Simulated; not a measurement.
**Abstraction of Br: GeH(CH3)2Br + C3H4F → GeH(CH3)2 + C3H4BrF**

Species: GeH(CH3)2Br, singlet; C3H4F `[H]/[C]=C/CF`, doublet; GeH(CH3)2, doublet; C3H4BrF `FC/C=C\Br`, singlet. A radical takes Br: the energy is the difference in strength between the Ge–Br bond broken and the C–Br bond made.

Shapes, held fixed at every level: PBE0-D4/def2-TZVP. Flexible molecules stand in one conformer, not always the lowest. Programs: an electronic-structure code. Electronic energies: no zero-point or thermal term.

```
               level                    kind  ΔE (kJ/mol) core time (sum over the molecules)
       HF/def2-TZVPP            Hartree–Fock        +86.7                                  –
   PBE-D4/def2-TZVPP                     GGA        +21.0                               31 s
r2SCAN-D4/def2-TZVPP                meta-GGA        +41.1                               58 s
 B3LYP-D4/def2-TZVPP           global hybrid        +33.8                               56 s
  PBE0-D4/def2-TZVPP           global hybrid        +31.9                               40 s
  wB97M-V/def2-TZVPP  range-separated hybrid        +31.9                            2.2 min
   B2PLYP/def2-TZVPP           double hybrid        +34.6                               67 s
```

B2PLYP/def2-TZVPP gives ΔE = +34.6 kJ/mol; the levels span +21.0 to +86.7. The median of the levels is +33.8. No measured value is set beside it here. Spin contamination: C3H4F (⟨S²⟩ up to 0.93). Open shells run unrestricted unless RO is named. Relativity is left out for Br, Ge unless named. Correlated rows may include outer-core shells of Br, Ge, which these sets cover unevenly. Core time is wall time times threads, on shared x86 and Arm servers, and rough.

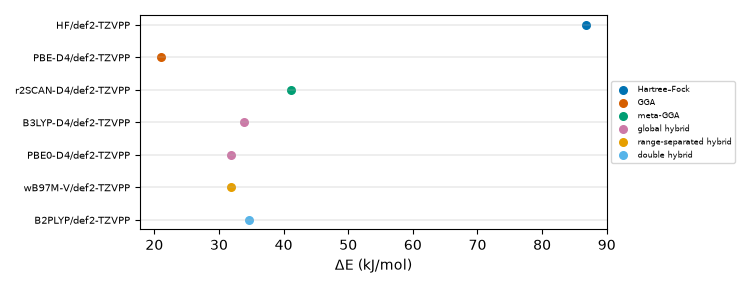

The values of the table, level by level.

Time and hardware: 29 timed runs behind this (inputs of 8 to 11 atoms) took 2.3 s to 4.5 min of wall time each (median 7 s), on 2 to 4 threads of various AMD EPYC and Arm Neoverse processors, plus one NVIDIA H100 GPU for 2 of the runs. Of these: PBE-D4/def2-TZVPP single point (4 runs, 8 to 11 atoms), 2.3 to 5 s each on 2 to 4 threads; PBE0-D4/def2-TZVP vibrational analysis (10 atoms), 1.7 min on 4 threads. The times give a sense of scale, and aren't a controlled comparison. The hosts and some GPUs were shared, so the times are rough. The program was a development build.
